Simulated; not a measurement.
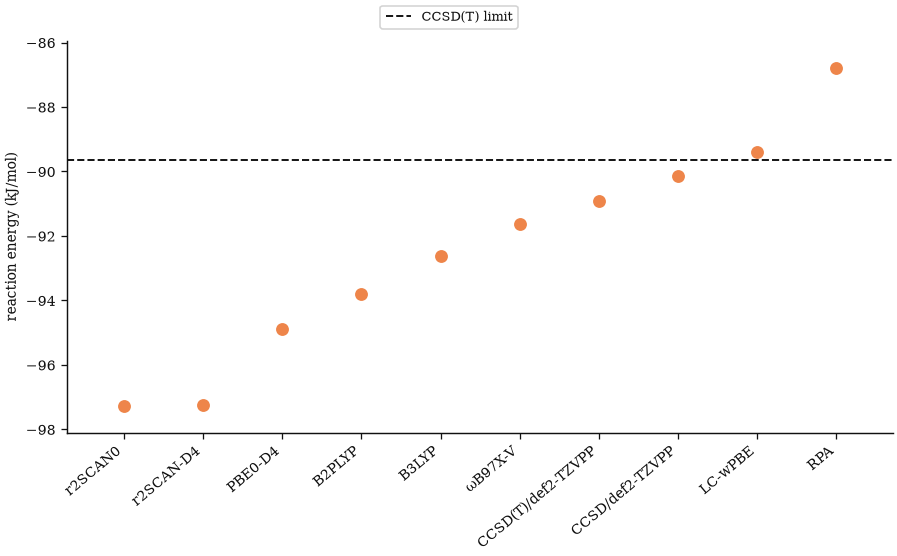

Electronic reaction energy of CH₄FGaS ([CH3][Ga]([F])[SH]) + H₂S (S) → GaH₂S₂F ([F][Ga]([SH])[SH]) + CH₄ (C) (SMILES in brackets) at several levels (functionals in def2-TZVPP unless a basis is named), isolated molecules at PBE0-D4 triple-zeta geometries, minima by their frequencies, no zero-point or thermal terms. The line is frozen-core CCSD(T) at the basis limit (MP2 extrapolated from triple and quadruple zeta, plus CCSD(T) less MP2 in a smaller set). B2PLYP and RPA hold a correlation term that converges slowly with the basis, so part of the distance to the limit is basis error. No dispersion term is added to r2SCAN0, B2PLYP, B3LYP and LC-wPBE. The distance of CCSD(T)/def2-TZVPP and CCSD/def2-TZVPP to the limit includes basis error.

Q: Which level comes closest to the line (CCSD(T) limit), and which misses most?

A: Closest LC-wPBE (−89.4 kJ/mol), against −89.6 kJ/mol; farthest r2SCAN0 (−97.3 kJ/mol).

Q: What range do the values span, the line included?

A: From −97.3 kJ/mol (r2SCAN0) to −86.8 kJ/mol (RPA).

Note: no scalar relativity up to krypton; outer-core shells are correlated without core-valence functions, which makes the correlated values less sure.
